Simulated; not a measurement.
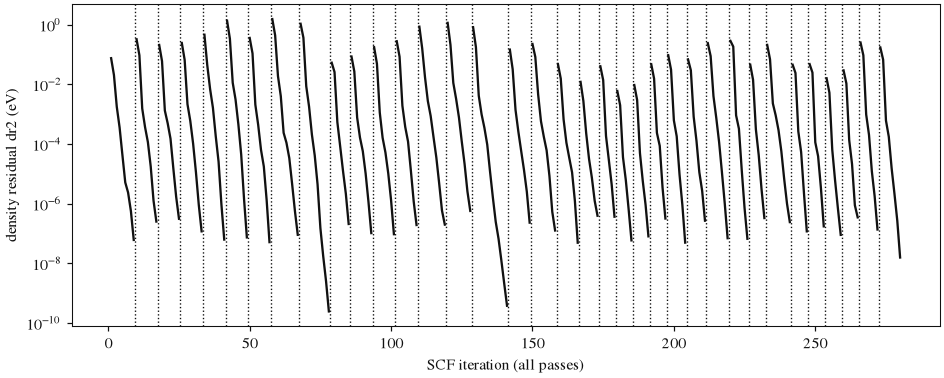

Figure. SCF iterations of a calculation: density residual dr2. The run: GaC$_{2}$ (P1, 6 atoms in the cell), by DFT PBE, scalar-relativistic, plane waves, PAW; cutoff 420 eV, 6×6×6 k-mesh, Gaussian smearing of 0.1 eV. Each stretch between dotted lines is the SCF of one geometry step of a relaxation. The starting density is a sum of atomic densities corrected by a trained network.

It was still iterating, at step 280, when the time limit ended it. There are 36 passes, of 6 to 13 iterations. In pass 36, the residual is still falling at the last step (down to 1.6 × 10⁻⁸). The residual starts near 0.08 and ends near 2 × 10⁻⁸ eV.

The PBE cell relaxation behind this (6 atoms in its input) was stopped at its time limit after 21 min of wall time on one thread of Arm Neoverse V2, with a peak memory of 0.49 GiB. The host was shared, and the program was a development build.
